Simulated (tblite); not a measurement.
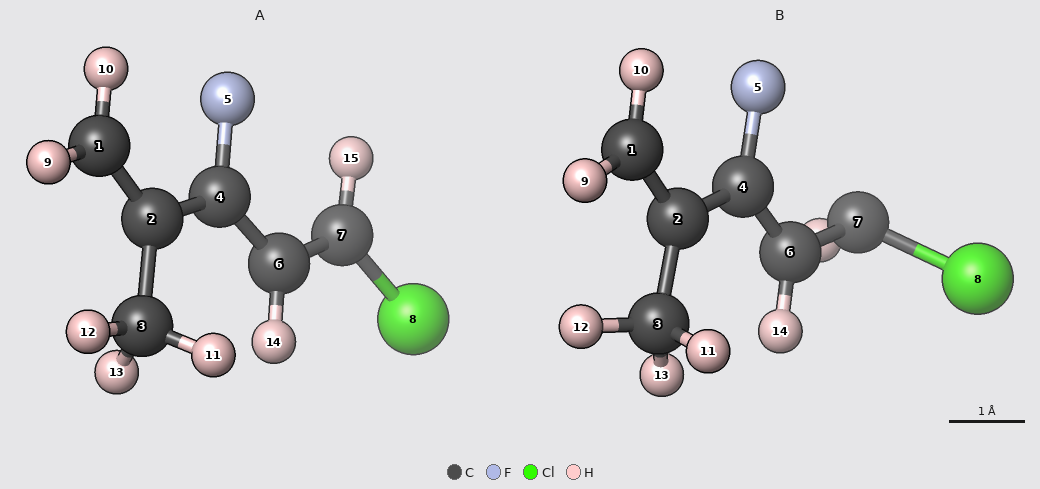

Two geometries of C₆H₇ClF (multiplicity 2), drawn at one scale. One is the start of a relaxation, the other its converged end. The picture is a ball-and-stick view, seen from a free direction.

Level of theory: GFN2-xTB geometry optimisation, gas phase in tblite. 

Which of the two is the end point?

Answer. Structure A is the relaxed one. H15 moves most after the best rigid fit: 1.55 Å. Largest moves by element: H 1.55 Å, Cl 1.12 Å, C 0.26 Å, F 0.24 Å. Near-neighbour distances that change, for instance: C6–C7 1.495 → 1.360 Å, C4–C6 1.324 → 1.397 Å, C7–Cl8 1.773 → 1.703 Å, C3–H12 1.139 → 1.086 Å. Bond angles that change, for instance: C6–C7–H15 108.3° → 123.0°, C6–C7–Cl8 112.9° → 121.9°, C2–C1–H9 114.2° → 121.3°. Among other motions, groups turn about C2–C3 by about 30°. After 87 geometry steps the energy has fallen by 37.8 kcal/mol.

Run time: the GFN2-xTB geometry optimisation behind this (15 atoms in its input) needed 0.47 s of wall time on one thread of Arm Neoverse V2, with a peak memory of 0.18 GiB. The host was shared with other jobs.
